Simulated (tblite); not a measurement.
## VH8O4F2: energy and gradient calculation

VH8O4F2 (cis-VF2(H2O)4), multiplicity 4, computed with GFN1-xTB, R-SCC (tblite 0.8.0).

The geometry comes from this level: GFN2-xTB.

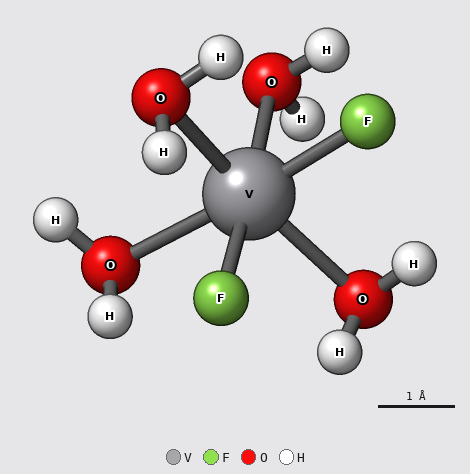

*The structure as given in the input (ball-and-stick view, seen at a tilt). Sticks mark near contacts.*

Bond lengths as drawn: F–V 1.94 Å, H–O 0.96 to 0.97 Å and O–V 2.21 to 2.22 Å.

**Input file (xtb_job.py)**
```python
import json
import numpy as np
from ase import Atoms
from tblite.ase import TBLite
from ase.units import Hartree
from ase.units import Debye

molecule = Atoms(
    symbols=["V", "F", "O", "H", "H", "F", "O", "H", "H", "O", "H", "H", "O", "H", "H"],
    positions=[
        [0.067170, 0.000810, 0.066620],
        [-0.200120, 0.046330, 1.989690],
        [0.184280, -0.103080, -2.150530],
        [-0.016500, -1.015930, -2.383820],
        [1.149360, -0.033200, -2.130360],
        [1.987860, -0.020730, -0.215670],
        [-2.150470, 0.076080, 0.198950],
        [-2.395790, 0.984120, -0.009610],
        [-2.117870, 0.018080, 1.164450],
        [0.272550, 2.189240, 0.312390],
        [1.200070, 2.138190, 0.037300],
        [0.300250, 2.048550, 1.273030],
        [0.343800, -2.180670, 0.299370],
        [0.072610, -2.122090, 1.227930],
        [1.302790, -2.025680, 0.320260],
    ],
)
start = molecule.get_positions()

molecule.calc = TBLite(
    method="GFN1-xTB",
    multiplicity=4,
    max_iterations=100,
    mixer_damping=0.8,
)
print(f"Energy: {molecule.get_potential_energy() / Hartree:.6f} Eh")
print(f"Dipole: {np.linalg.norm(molecule.get_dipole_moment()) / Debye:.4f} D")
print("Charges:", np.round(molecule.get_charges(), 4))
print("Forces (eV/angstrom):")
for a, F in zip(molecule, molecule.get_forces()):
    print(f"{a.symbol:<2} {F[0]:11.6f} {F[1]:11.6f} {F[2]:11.6f}")
json.dump(dict(energy=molecule.get_potential_energy(), forces=molecule.get_forces().tolist(), dipole=molecule.get_dipole_moment().tolist(), charges=molecule.get_charges().tolist(),
               symbols=molecule.get_chemical_symbols(), start=start.tolist(), final=molecule.positions.tolist()), open("results.json", "w"))
```

Launched with:
```bash
python xtb_job.py
```

**The program's output**
```
------------------------------------------------------------
  cycle        total energy    energy error   density error
------------------------------------------------------------
      1     -33.50895077694  -3.3643824E+01   6.7506015E-01
      2     -44.74530940939  -1.1236359E+01   1.8617646E+00
      3     -32.46272298305   1.2282586E+01   4.8610240E-01
      4     -34.42308168609  -1.9603587E+00   2.2724442E-01
      5     -34.42885463780  -5.7729517E-03   2.0115554E-01
      6     -34.62934617412  -2.0049154E-01   1.3980529E-01
      7     -34.73044137736  -1.0109520E-01   7.7688721E-02
      8     -34.76531496934  -3.4873592E-02   4.2283552E-02
      9     -34.77774100366  -1.2426034E-02   3.5677777E-03
     10     -34.77773477805   6.2256119E-06   2.0421115E-03
     11     -34.77776610497  -3.1326918E-05   1.7487053E-04
     12     -34.77776593479   1.7017817E-07   3.3893436E-04
     13     -34.77776607004  -1.3525189E-07   1.4598010E-04
     14     -34.77776616028  -9.0240782E-08   1.5327155E-05
------------------------------------------------------------

 total:                                   0.010 sec
Energy: -34.777766 Eh
Dipole: 0.9643 D
Charges: [ 0.2794 -0.5285 -0.5749  0.3759  0.3925 -0.5282 -0.5751  0.3759  0.3926
 -0.5865  0.3899  0.3917 -0.5864  0.3898  0.3918]
Forces (eV/angstrom):
V     0.258417    0.006142    0.255529
F    -0.185590    0.036022   -0.195868
O     0.078575   -0.171417    0.043107
H     0.111905    0.172945    0.023990
H    -0.069713   -0.047449    0.030934
F    -0.191784   -0.042852   -0.180328
O     0.046469    0.176102    0.075105
H     0.027041   -0.174962    0.114346
H     0.026598    0.047978   -0.066159
O     0.049223   -0.270696    0.086280
H    -0.167054   -0.017986    0.130410
H     0.039764   -0.008166   -0.235992
O     0.093086    0.274781    0.060933
H     0.135101    0.016589   -0.182467
H    -0.252038    0.002971    0.040178
```

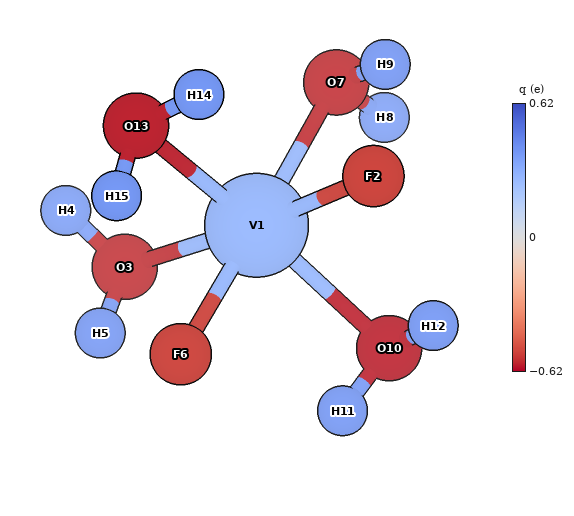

*Mulliken charges, as the colour of each atom (ball-and-stick view, seen at a tilt; atoms are numbered from 1 in the order of the input).*

By element: V +0.28, F −0.53, O −0.59 to −0.57 and H +0.38 to +0.39 e.

**Summary**

- outcome: converged
- total energy: −34.777766 hartree
- largest force: 0.363 eV/Å
- dipole moment: 0.96 D
- hardware: 1 thread of Arm Neoverse V1, 24 GiB of memory available, shared host
- peak memory: 0.071 GiB

Settings chosen away from the usual ones: mixer_damping. The record of the run, not the program, notes: no spin polarisation.

Cost: the tblite run behind this (15 atoms in its input) took 0.18 s of wall time on one thread of Arm Neoverse V1. The machine was shared, so the time is rough.
